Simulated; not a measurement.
# Ge2S3: one candidate structure, part 2 of 3

Aim: relax Ge2S3 from this start, A-type sesquioxide type (P-3m1, No. 164), and see where it ends.

DFT r2SCAN, scalar-relativistic, plane waves, PAW. Earlier steps stand in the parts before.

### 3 Coarse relaxation

File input.yaml:

```yaml
crystal:
  lattice:
    - [4.1517835693, 0.0, 0.0]
    - [-2.0758917846, 3.595550042, 0.0]
    - [0.0, 0.0, 6.4595008324]
  atoms:
    - { symbol: Ge, position: [0.3333333333, 0.6666666667, 0.245] }
    - { symbol: Ge, position: [0.6666666667, 0.3333333333, 0.755] }
    - { symbol: S, position: [0.0, 0.0, 0.0] }
    - { symbol: S, position: [0.3333333333, 0.6666666667, 0.645] }
    - { symbol: S, position: [0.6666666667, 0.3333333333, 0.355] }
basis:
  ecutwfc: 500
kpoints:
  mp_grid: { grid: [6, 6, 4] }
hamiltonian:
  xc: r2scan
scf:
  occupations: { method: gaussian, width: 0.1 }
  lower_state_search: "off"
output:
  forces: true
  stress: true
  eigenvalues: true
relax:
  adjacent_minimum: "off"
  f_tol: 0.04
  max_steps: 70
  cell: { stress_tol: 0.4 }
```

Started as:

```
$ dft run input.yaml --threads 1 --pin off --max-ram 2560MiB --backend cpu --events-out ev --progress --plain --runs-dir out
```

Standard output:

```text
Warning: RAYON_NUM_THREADS=1 ignored (pool sized by the plan → 1); use --threads N
Engine: dft, x86_64-unknown-linux-gnu
Pseudopotentials: kind: paw
Pseudopotential: Ge, paw, valence charge 14, recommended cutoff 500 eV (meta_gga), Ge.paw
Pseudopotential: S, paw, valence charge 6, recommended cutoff 500 eV (meta_gga), S.paw
Functional definition: r2SCAN
  parameter k0 = 0.174
  parameter k1 = 0.065
  parameter a1 = 4.9479
  exchange = r2scan_x(k0 = k0, k1 = k1, a1 = a1)
  correlation = r2scan_c
Crystal: 5 atoms, lattice volume = 96.427 Å³
Basis set: ecut = 500 eV, 2417 PW (Γ), exchange–correlation on 128×128×192 points (64 copies of the dense FFT grid, shifted against one another)
Bands: 28, of which v1, the nominal top of the filled ones, is band 23 counted from 1 (22 counted from 0)
Symmetry: 12 space group operations
Space group: P-3m1 (ITA 164), of the structure as read, at distance tolerance 4.6e-5 Å
k-points: 24 of 144
Non-local potential: Ge, projectors of the file, l = 0: 2, l = 1: 2, l = 2: 3, l = 3: 1
Non-local potential: S, projectors of the file, l = 0: 2, l = 1: 2, l = 2: 2
PAW form: soft (Blöchl's): semilocal exchange-correlation on the pseudo side does not see the compensation charge
PAW frozen core: Ge, regenerated for the run's functional (the file was generated under x = pbe(κ = 0.804, μ = 0.2195149727645171), c = pbe(β = 0.06672455060314922))
PAW frozen core: S, regenerated for the run's functional (the file was generated under x = pbe(κ = 0.804, μ = 0.2195149727645171), c = pbe(β = 0.06672455060314922))
PAW one-centre angular grid: Ge, 590 points (default); XC on 160 Gauss nodes
PAW one-centre angular grid: S, 302 points (default); XC on 160 Gauss nodes
Initial density: superposition of atomic densities (neutral atoms: chi_scale 0, normalization atom), corrected by the library's trained network
Initial wavefunctions: pseudopotential atomic-orbital guess
Functional: x = r2scan, c = r2scan; τ floored in thin density (d = 2e-4 eV/Å³)
SCF iter   1: F=-11322.243737 eV  HF=-11322.218209 eV  |F-HF|=2.55e-2  |Δ(HF+E_count)|=         —  Δρ=8.09e-3  dr2=4.05e-2  dr2_τ=8.55e-3  ethr=1.77e-3  ⟨swp⟩=5.6  Hψ=2999  notcnv=0
preconditioner: auto → LDOS  [insulator: Δε(μ)=0.142 eV  Ē_g=17.812 eV  σ=0.100 eV  W_gap=0.58  n_scr=22 (ndim 8)  ℏωp=25.6 eV  f_vac=0.020  D(μ)=1.52/eV (n_scr^D=2)  ε∞_Penn≈3.1  β→1.0]
SCF iter   2: F=-11322.251293 eV  HF=-11322.280792 eV  |F-HF|=2.95e-2  |Δ(HF+E_count)|=   6.26e-2  Δρ=3.63e-3  dr2=1.60e-2  dr2_τ=7.82e-4  ethr=8.80e-5  ⟨swp⟩=2.0  Hψ=1618  notcnv=0  defer=14
SCF iter   3: F=-11322.269551 eV  HF=-11322.270071 eV  |F-HF|=5.20e-4  |Δ(HF+E_count)|=   1.07e-2  Δρ=1.09e-3  dr2=5.88e-4  dr2_τ=9.89e-6  ethr=3.47e-5  ⟨swp⟩=2.0  Hψ=1302  notcnv=0  defer=14
SCF iter   4: F=-11322.269949 eV  HF=-11322.270009 eV  |F-HF|=6.05e-5  |Δ(HF+E_count)|=   6.20e-5  Δρ=2.27e-4  dr2=6.39e-5  dr2_τ=5.09e-6  ethr=1.28e-6  ⟨swp⟩=2.0  Hψ=1304  notcnv=0  defer=14
SCF iter   5: F=-11322.269994 eV  HF=-11322.270001 eV  |F-HF|=7.55e-6  |Δ(HF+E_count)|=   7.95e-6  Δρ=7.24e-5  dr2=9.95e-6  dr2_τ=4.54e-7  ethr=1.39e-7  ⟨swp⟩=2.0  Hψ=1209  notcnv=0  defer=14
SCF iter   6: F=-11322.270001 eV  HF=-11322.270000 eV  |F-HF|=8.00e-8  |Δ(HF+E_count)|=   7.05e-7  Δρ=1.61e-5  dr2=1.71e-7  dr2_τ=1.10e-8  ethr=2.16e-8  ⟨swp⟩=2.7  Hψ=1198  notcnv=0  defer=14
SCF iter   7: F=-11322.270001 eV  HF=-11322.270001 eV  |F-HF|=6.98e-9  |Δ(HF+E_count)|=   1.33e-7  Δρ=4.74e-6  dr2=1.69e-8  dr2_τ=1.74e-9  ethr=2.17e-10  ⟨swp⟩=7.5  Hψ=2883  notcnv=0
SCF 1 converged in 7 iterations: F = -11322.270001 eV  dr2 = 1.69e-8
relax step   1: F+E_penalty+E_count = -11322.27000059 eV  Δ(F+E_penalty+E_count) = +0.000e0 eV  max|allowed force component| = 6.199e-1 eV/Å  Δτ_max = 0.0000 Å  P = +0.076 GPa  Ω = 96.427 Å³  (7 SCF iters, dr2 threshold 1.00e-7 eV, accepted)
Crystal: 5 atoms, lattice volume = 95.529 Å³
Basis set: ecut = 500 eV, 2431 PW (Γ), exchange–correlation on 128×128×192 points (64 copies of the dense FFT grid, shifted against one another)
Initial density: handed on by an earlier stage of this run
Initial wavefunctions: those handed on with the density
iter 1 solved again at ethr=4.26e-5 eV; its pass at ethr=3.10e-3 eV (dr2=1.96e-2 eV) is discarded
SCF iter   1: F=-11322.446601 eV  HF=-11322.402744 eV  |F-HF|=4.39e-2  |Δ(HF+E_count)|=         —  Δρ=5.31e-3  dr2=2.01e-2  dr2_τ=3.16e-2  ethr=4.26e-5  ⟨swp⟩=1.9  Hψ=3766  notcnv=0
preconditioner: auto → LDOS  [metal: Δε(μ)=0.089 eV  Ē_g=17.816 eV  σ=0.100 eV  W_gap=0.42  n_scr=22 (ndim 8)  ℏωp=25.8 eV  f_vac=0.017  D(μ)=1.66/eV (n_scr^D=2)  β→1.0]
SCF iter   2: F=-11322.451107 eV  HF=-11322.470104 eV  |F-HF|=1.90e-2  |Δ(HF+E_count)|=   6.74e-2  Δρ=3.78e-3  dr2=2.72e-2  dr2_τ=3.46e-4  ethr=4.26e-5  ⟨swp⟩=2.2  Hψ=1445  notcnv=0
SCF iter   3: F=-11322.462814 eV  HF=-11322.462774 eV  |F-HF|=4.07e-5  |Δ(HF+E_count)|=   7.33e-3  Δρ=9.67e-4  dr2=7.93e-4  dr2_τ=7.29e-6  ethr=4.26e-5  ⟨swp⟩=2.9  Hψ=1429  notcnv=0
SCF iter   4: F=-11322.462921 eV  HF=-11322.462995 eV  |F-HF|=7.41e-5  |Δ(HF+E_count)|=   2.22e-4  Δρ=3.06e-4  dr2=9.27e-5  dr2_τ=6.92e-6  ethr=1.72e-6  ⟨swp⟩=2.0  Hψ=1320  notcnv=0
SCF iter   5: F=-11322.462961 eV  HF=-11322.462965 eV  |F-HF|=4.81e-6  |Δ(HF+E_count)|=   2.96e-5  Δρ=6.05e-5  dr2=6.37e-6  dr2_τ=6.42e-8  ethr=2.01e-7  ⟨swp⟩=2.0  Hψ=1222  notcnv=0
SCF iter   6: F=-11322.462964 eV  HF=-11322.462964 eV  |F-HF|=2.70e-7  |Δ(HF+E_count)|=   1.28e-6  Δρ=1.71e-5  dr2=2.38e-7  dr2_τ=5.30e-9  ethr=1.09e-9  ⟨swp⟩=3.2  Hψ=2846  notcnv=0
SCF 2 converged in 6 iterations: F = -11322.462964 eV  dr2 = 2.38e-7
relax step   2: F+E_penalty+E_count = -11322.46296393 eV  Δ(F+E_penalty+E_count) = -1.930e-1 eV  max|allowed force component| = 6.519e-1 eV/Å  Δτ_max = 0.0602 Å  P = +0.105 GPa  Ω = 95.529 Å³  energy of the carried Pulay correction = +2.136e-4 eV  (6 SCF iters, dr2 threshold 5.00e-7 eV, accepted)
Crystal: 5 atoms, lattice volume = 93.165 Å³
Basis set: ecut = 500 eV, 2359 PW (Γ), exchange–correlation on 128×128×192 points (64 copies of the dense FFT grid, shifted against one another)
iter 1 solved again at ethr=4.05e-4 eV; its pass at ethr=3.10e-3 eV (dr2=1.86e-1 eV) is discarded
SCF iter   1: F=-11323.016789 eV  HF=-11322.821381 eV  |F-HF|=1.95e-1  |Δ(HF+E_count)|=         —  Δρ=1.71e-2  dr2=1.87e-1  dr2_τ=3.39e-1  ethr=4.05e-4  ⟨swp⟩=1.0  Hψ=3940  notcnv=0
preconditioner: auto → LDOS  [insulator: Δε(μ)=0.127 eV  Ē_g=18.116 eV  σ=0.100 eV  W_gap=0.51  n_scr=22 (ndim 8)  ℏωp=26.1 eV  f_vac=0.019  D(μ)=0.79/eV (n_scr^D=2)  ε∞_Penn≈3.1  β→1.0]
SCF iter   2: F=-11323.029950 eV  HF=-11323.193227 eV  |F-HF|=1.63e-1  |Δ(HF+E_count)|=   3.72e-1  Δρ=1.06e-2  dr2=2.21e-1  dr2_τ=3.35e-3  ethr=4.05e-4  ⟨swp⟩=3.3  Hψ=1553  notcnv=0  defer=2
SCF iter   3: F=-11323.129785 eV  HF=-11323.129423 eV  |F-HF|=3.61e-4  |Δ(HF+E_count)|=   6.38e-2  Δρ=2.50e-3  dr2=5.10e-3  dr2_τ=1.87e-4  ethr=4.05e-4  ⟨swp⟩=3.0  Hψ=1511  notcnv=0  defer=4
SCF iter   4: F=-11323.130740 eV  HF=-11323.131128 eV  |F-HF|=3.88e-4  |Δ(HF+E_count)|=   1.70e-3  Δρ=7.30e-4  dr2=7.68e-4  dr2_τ=3.89e-5  ethr=1.11e-5  ⟨swp⟩=2.0  Hψ=1074  notcnv=0  defer=4
SCF iter   5: F=-11323.131125 eV  HF=-11323.131155 eV  |F-HF|=3.01e-5  |Δ(HF+E_count)|=   2.69e-5  Δρ=1.61e-4  dr2=4.28e-5  dr2_τ=1.05e-6  ethr=1.67e-6  ⟨swp⟩=2.0  Hψ=1004  notcnv=0  defer=4
SCF iter   6: F=-11323.131143 eV  HF=-11323.131144 eV  |F-HF|=1.79e-6  |Δ(HF+E_count)|=   1.08e-5  Δρ=3.84e-5  dr2=1.84e-6  dr2_τ=5.63e-8  ethr=9.31e-8  ⟨swp⟩=2.0  Hψ=1216  notcnv=0  defer=4
SCF iter   7: F=-11323.131144 eV  HF=-11323.131144 eV  |F-HF|=5.39e-8  |Δ(HF+E_count)|=   1.60e-7  Δρ=1.48e-5  dr2=1.09e-7  dr2_τ=5.28e-9  ethr=1.09e-9  ⟨swp⟩=7.0  Hψ=3159  notcnv=0
SCF 3 converged in 7 iterations: F = -11323.131144 eV  dr2 = 1.09e-7
relax step   3: F+E_penalty+E_count = -11323.13114408 eV  Δ(F+E_penalty+E_count) = -6.682e-1 eV  max|allowed force component| = 4.871e-1 eV/Å  Δτ_max = 0.1975 Å  P = +0.369 GPa  Ω = 93.165 Å³  energy of the carried Pulay correction = +7.857e-4 eV  (7 SCF iters, dr2 threshold 5.00e-7 eV, accepted)
[... from here on, the SCF cycles and remarks between the steps are left out ...]
relax step   4: F+E_penalty+E_count = -11323.54244247 eV  Δ(F+E_penalty+E_count) = -4.113e-1 eV  max|allowed force component| = 2.950e-1 eV/Å  Δτ_max = 0.0635 Å  P = -0.122 GPa  Ω = 94.363 Å³  energy of the carried Pulay correction = +4.940e-4 eV  (6 SCF iters, dr2 threshold 5.00e-7 eV, accepted)
relax step   5: F+E_penalty+E_count = -11323.90990658 eV  Δ(F+E_penalty+E_count) = -3.675e-1 eV  max|allowed force component| = 2.475e-1 eV/Å  Δτ_max = 0.0429 Å  P = +0.464 GPa  Ω = 92.630 Å³  energy of the carried Pulay correction = +9.169e-4 eV  (6 SCF iters, dr2 threshold 5.00e-7 eV, accepted)
relax step   6: F+E_penalty+E_count = -11324.13289065 eV  Δ(F+E_penalty+E_count) = -2.230e-1 eV  max|allowed force component| = 2.476e-1 eV/Å  Δτ_max = 0.0096 Å  P = +1.511 GPa  Ω = 91.994 Å³  energy of the carried Pulay correction = +1.074e-3 eV  (6 SCF iters, dr2 threshold 5.00e-7 eV, accepted)
relax step   7: F+E_penalty+E_count = -11324.24328862 eV  Δ(F+E_penalty+E_count) = -1.104e-1 eV  max|allowed force component| = 3.668e-1 eV/Å  Δτ_max = 0.0594 Å  P = +1.318 GPa  Ω = 92.969 Å³  energy of the carried Pulay correction = +8.336e-4 eV  (6 SCF iters, dr2 threshold 5.00e-7 eV, accepted)
relax step   8: F+E_penalty+E_count = -11324.28554604 eV  Δ(F+E_penalty+E_count) = -4.226e-2 eV  max|allowed force component| = 2.372e-1 eV/Å  Δτ_max = 0.0440 Å  P = +0.605 GPa  Ω = 95.509 Å³  energy of the carried Pulay correction = +2.184e-4 eV  (6 SCF iters, dr2 threshold 5.00e-7 eV, accepted)
relax step   9: F+E_penalty+E_count = -11324.29034562 eV  Δ(F+E_penalty+E_count) = -4.800e-3 eV  max|allowed force component| = 4.523e-2 eV/Å  Δτ_max = 0.0145 Å  P = -0.176 GPa  Ω = 96.385 Å³  energy of the carried Pulay correction = +1.004e-5 eV  (5 SCF iters, dr2 threshold 5.00e-7 eV, accepted)
relax step  10: F+E_penalty+E_count = -11324.29059047 eV  Δ(F+E_penalty+E_count) = -2.448e-4 eV  max|allowed force component| = 1.419e-2 eV/Å  Δτ_max = 0.0072 Å  P = -0.042 GPa  Ω = 96.449 Å³  energy of the carried Pulay correction = -5.076e-6 eV  (5 SCF iters, dr2 threshold 1.28e-7 eV, accepted)
relax step  11: F+E_penalty+E_count = -11324.31727951 eV  Δ(F+E_penalty+E_count) = -2.669e-2 eV  max|allowed force component| = 1.438e-2 eV/Å  Δτ_max = 0.0000 Å  P = +0.351 GPa  Ω = 96.449 Å³  stress off target by 1.26e0 GPa  SCF on the basis re-selected at this cell (its energy is not comparable with the rows above)  (6 SCF iters)
relax step  12: F+E_penalty+E_count = -11324.32619970 eV  Δ(F+E_penalty+E_count) = -8.920e-3 eV  max|allowed force component| = 1.665e-2 eV/Å  Δτ_max = 0.0215 Å  P = +0.237 GPa  Ω = 97.526 Å³  energy of the carried Pulay correction = -2.510e-4 eV  (5 SCF iters, dr2 threshold 5.00e-7 eV, accepted)
relax step  13: F+E_penalty+E_count = -11324.32828577 eV  Δ(F+E_penalty+E_count) = -2.086e-3 eV  max|allowed force component| = 5.442e-3 eV/Å  Δτ_max = 0.0185 Å  P = +0.025 GPa  Ω = 98.609 Å³  energy of the carried Pulay correction = -5.022e-4 eV  (5 SCF iters, dr2 threshold 5.00e-7 eV, accepted)
Basis set: ecut = 500 eV, 2541 PW (Γ), exchange–correlation on 108×108×288 points (64 copies of the dense FFT grid, shifted against one another)
iter 1 solved again at ethr=2.18e-7 eV; its pass at ethr=3.10e-3 eV (dr2=1.00e-4 eV) is discarded
SCF iter   1: F=-11324.328814 eV  HF=-11324.328738 eV  |F-HF|=7.55e-5  |Δ(HF+E_count)|=         —  Δρ=9.99e-5  dr2=3.52e-7  dr2_τ=6.07e-7  ethr=2.18e-7  ⟨swp⟩=3.2  Hψ=4733  notcnv=0
preconditioner: auto → LDOS  [metal: Δε(μ)=0.025 eV  Ē_g=10.090 eV  σ=0.100 eV  W_gap=0.14  n_scr=24 (ndim 8)  ℏωp=19.1 eV  f_vac=0.037  D(μ)=1.24/eV (n_scr^D=4)  β→1.0]
SCF iter   2: F=-11324.328814 eV  HF=-11324.328815 eV  |F-HF|=6.85e-7  |Δ(HF+E_count)|=   7.64e-5  Δρ=1.91e-5  dr2=2.37e-7  dr2_τ=4.77e-9  ethr=7.66e-10  ⟨swp⟩=2.1  Hψ=1232  notcnv=0
SCF iter   3: F=-11324.328814 eV  HF=-11324.328814 eV  |F-HF|=2.05e-7  |Δ(HF+E_count)|=   5.12e-7  Δρ=7.75e-6  dr2=1.15e-8  dr2_τ=1.52e-8  ethr=5.14e-10  ⟨swp⟩=2.0  Hψ=1225  notcnv=0
SCF iter   4: F=-11324.328814 eV  HF=-11324.328814 eV  |F-HF|=3.04e-9  |Δ(HF+E_count)|=   2.17e-7  Δρ=1.07e-6  dr2=5.54e-10  dr2_τ=2.38e-10  ethr=6.96e-12  ⟨swp⟩=5.8  Hψ=2893  notcnv=0
SCF 14 converged in 4 iterations: F = -11324.328814 eV  dr2 = 5.54e-10
relax step  14: F+E_penalty+E_count = -11324.32881448 eV  Δ(F+E_penalty+E_count) = -5.287e-4 eV  max|allowed force component| = 5.428e-3 eV/Å  Δτ_max = 0.0000 Å  P = +0.027 GPa  Ω = 98.609 Å³  stress off target by 9.94e-2 GPa  SCF on the basis re-selected at this cell (its energy is not comparable with the rows above)  (4 SCF iters)
basis re-selected at this cell: Δ(F+E_penalty+E_count) = -5.287e-4 eV, ΔP = +0.002 GPa vs the last step (what re-selecting the basis moved, of the pressure what is left beyond the Pulay correction that the steps carried, after the strain that the cell walked since its last selection, with what the two solves' SCF thresholds leave and, on support functions, any second-order correction that the steps lacked; it is no measure of the basis error at this ecutwfc). The dense FFT grid was sized anew with the basis: this SCF ran on 27×27×72 points, the steps before it on 27×27×64, so part of this shift can come from that change (see relax.cell in the input reference). This SCF's stress stands 9.94e-2 GPa from its target on what of the cell is left free (relax.cell.stress_tol is 4.00e-1 GPa) and its largest allowed force component is 5.43e-3 eV/Å (relax.f_tol is 4.00e-2 eV/Å): within both
SCF converged after 4 iterations
Free energy (F): -11324.328814 eV
Harris-Foulkes:  -11324.328814 eV  (|F-HF|=3.04e-9)
Internal energy: -11324.322632 eV  (E = F + TS)
E sigma→0 (E₀):  -11324.325723 eV
Entropy (-TS):   -0.006182 eV (-1.236 meV/atom)
Fermi energy:    7.957948 eV
--- Per-component energies (eV) ---
  E_band       = -331.870827
  E_kinetic    = 539.785813
  E_local      = -6205.859690  (includes V_loc(G=0)·N_el)
  E_nonlocal   = 923.086486
  E_hartree    = 2734.623444
  E_xc         = -412.246911
  E_vxc        = -418.062330  (∫ρ·V_xc dr)
  E_paw        = -5894.076758  (= ΣΔE_a)
  E_vpaw       = -661.055910  (= ΣTr[D̂ρ^β])
  E_aug_tail   = 0.000031  (compensation charges beyond the density's cutoff)
  E_vtau       = 20.986192  (kinetic-family band-sum trace: ∫τ·v_τ [+ j·A + Jᵃ·Aᵃ] dr)
  E_ewald      = -3007.134213
  E_core_change = -2.500832  (= ΣΔE_core)
  E_smearing   = -0.006182  (= −TS)
  E_closure    = -0.000000  (closes the sum)
  Σ components = -11324.328814   (vs F -11324.328814, Δ=0.00e0)
--- Forces (eV/Å), atoms counted from 1 ---
  atom   1  Ge    -0.00000000    -0.00000000     0.00133413
  atom   2  Ge     0.00000000     0.00000000    -0.00133413
  atom   3  S      0.00000000    -0.00000000     0.00000000
  atom   4  S     -0.00000000    -0.00000000     0.00542800
  atom   5  S      0.00000000     0.00000000    -0.00542800
  max |Σ_I F_I| component: 3.70e-17 eV/Å
--- Stress (GPa, compression-positive) ---
       -0.009772      -0.000000       0.000000
       -0.000000      -0.009772       0.000000
        0.000000       0.000000       0.099432
  P = ⅓ Tr σ = 0.0266 GPa (0.266 kbar)
--- Band table (eV; the first three rows and the last of 24) ---
  k-point 0: bands = ["-18.0062", "-18.0062", "-18.0031", "-18.0031", "-17.9757", "-17.9751", "-17.9751", "-17.9741", "-17.9704", "-17.9704", "-8.6531", "-7.4688", "-6.3406", "-0.4545", "1.8689", "5.2633", "5.2633", "5.4902", "5.4902", "5.7038", "5.7038", "6.1341", "7.1533", "8.8763", "9.7098", "10.3111", "10.3111", "11.9731"]
  k-point 1: bands = ["-18.0062", "-18.0062", "-18.0031", "-18.0031", "-17.9757", "-17.9751", "-17.9751", "-17.9741", "-17.9704", "-17.9704", "-8.6321", "-7.5497", "-6.2537", "-0.6479", "2.2406", "5.2563", "5.2563", "5.5114", "5.5235", "5.5235", "5.6760", "5.6760", "7.6956", "8.7809", "9.6752", "10.2970", "10.2970", "12.0434"]
  k-point 2: bands = ["-18.0062", "-18.0062", "-18.0031", "-18.0031", "-17.9757", "-17.9751", "-17.9751", "-17.9741", "-17.9704", "-17.9704", "-8.6093", "-7.6247", "-6.1737", "-0.8130", "2.6487", "4.9962", "5.2502", "5.2502", "5.5806", "5.5806", "5.6234", "5.6234", "8.1809", "8.5669", "9.6442", "10.2834", "10.2834", "12.1160"]
  k-point 23: bands = ["-18.0136", "-18.0136", "-18.0129", "-17.9996", "-17.9732", "-17.9731", "-17.9731", "-17.9703", "-17.9612", "-17.9612", "-6.0023", "-5.6022", "-5.6022", "-1.8375", "-1.8375", "1.1892", "2.1624", "2.1624", "2.8930", "4.3232", "4.3232", "5.0381", "8.2085", "8.2085", "12.1297", "12.4250", "12.4250", "13.0984"]
--- Relaxed structure (12 steps of the walk, 12 accepted, 2 SCFs on fresh bases) ---
  F+E_penalty+E_count = -11324.32881448 eV   max|allowed force component| = 5.428e-3 eV/Å   (the final SCF, on the basis selected at the relaxed cell)
  cell:  # Å, volume = 98.6087 Å³
    - [3.601042589422172, -2.5038083880769958e-11, 9.049222056299685e-17]
    - [-1.8005212946894023, 3.1185943625618164, -6.032814704183649e-17]
    - [1.407911959515995e-16, -2.7095278294786923e-17, 8.78067975934626]
  atoms:
    - { symbol: Ge, position: [0.3333333333333333, 0.6666666666666666, 0.17801351823442027] }
    - { symbol: Ge, position: [0.6666666666666665, 0.3333333333333333, 0.8219864817655795] }
    - { symbol: S, position: [-6.862487329152629e-34, 1.1114584938861097e-34, -6.982398724862341e-19] }
    - { symbol: S, position: [0.33333333333333337, 0.6666666666666666, 0.6784344309434228] }
    - { symbol: S, position: [0.6666666666666665, 0.3333333333333333, 0.321565569056577] }
```

It took 3.7 min on 1 thread of AMD EPYC 7R43 (Zen 3), shared host; peak memory 0.66 GiB.

The steps of the relaxation:

```
step  E - E(step 1) (eV/cell)  largest force component (eV/Å)  pressure (GPa)  volume (Å³)
   1                   0.0000                          0.6199            0.08        96.43
   2                  -0.1930                          0.6519            0.10        95.53
   3                  -0.8611                          0.4871            0.37        93.16
   4                  -1.2724                          0.2950           -0.12        94.36
   5                  -1.6399                          0.2475            0.46        92.63
   6                  -1.8629                          0.2476            1.51        91.99
   7                  -1.9733                          0.3668            1.32        92.97
   8                  -2.0155                          0.2372            0.61        95.51
   9                  -2.0203                          0.0452           -0.18        96.38
  10                  -2.0206                          0.0142           -0.04        96.45
  11                  -2.0473                          0.0144            0.35        96.45
  12                  -2.0562                          0.0167            0.24        97.53
  13                  -2.0583                          0.0054            0.03        98.61
  14                  -2.0588                          0.0054            0.03        98.61
```

Step 1 is the start. Steps 11, 14 each repeat the geometry before them on a plane-wave basis chosen anew, so the energy can jump there without any move.

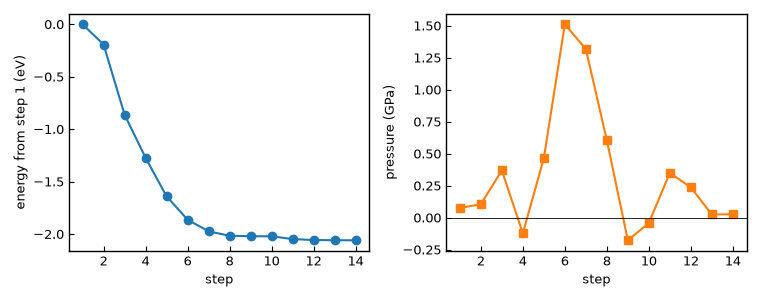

Energy and pressure along the relaxation.

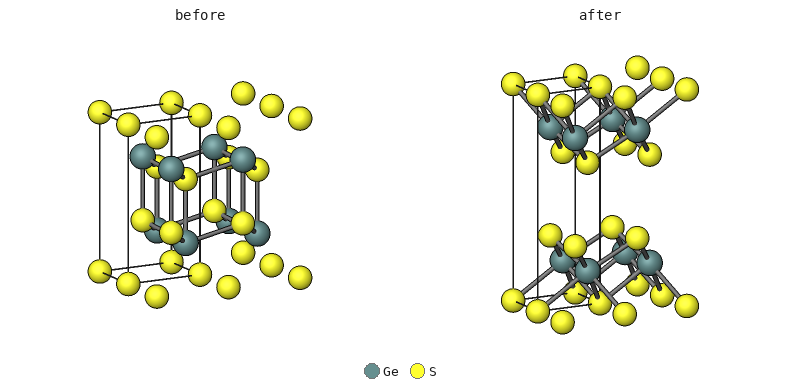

The structure before (left) and after (right) the relaxation, drawn at the same scale.

|  | before | after | change |
| --- | --- | --- | --- |
| a (Å) | 4.152 | 3.601 | -13.3 % |
| b (Å) | 4.152 | 3.601 | -13.3 % |
| c (Å) | 6.460 | 8.781 | +35.9 % |
| volume (Å³/atom) | 19.29 | 19.72 | +2.3 % |
| shortest distance (Å) | 2.500 | 2.431 | -2.8 % |
| space group (0.01 Å) | P-3m1 | P-3m1 | same |

The run keeps the 12 symmetry operations of the start, so it could not have lowered the symmetry.

(Part 2 of 3 ends here.)
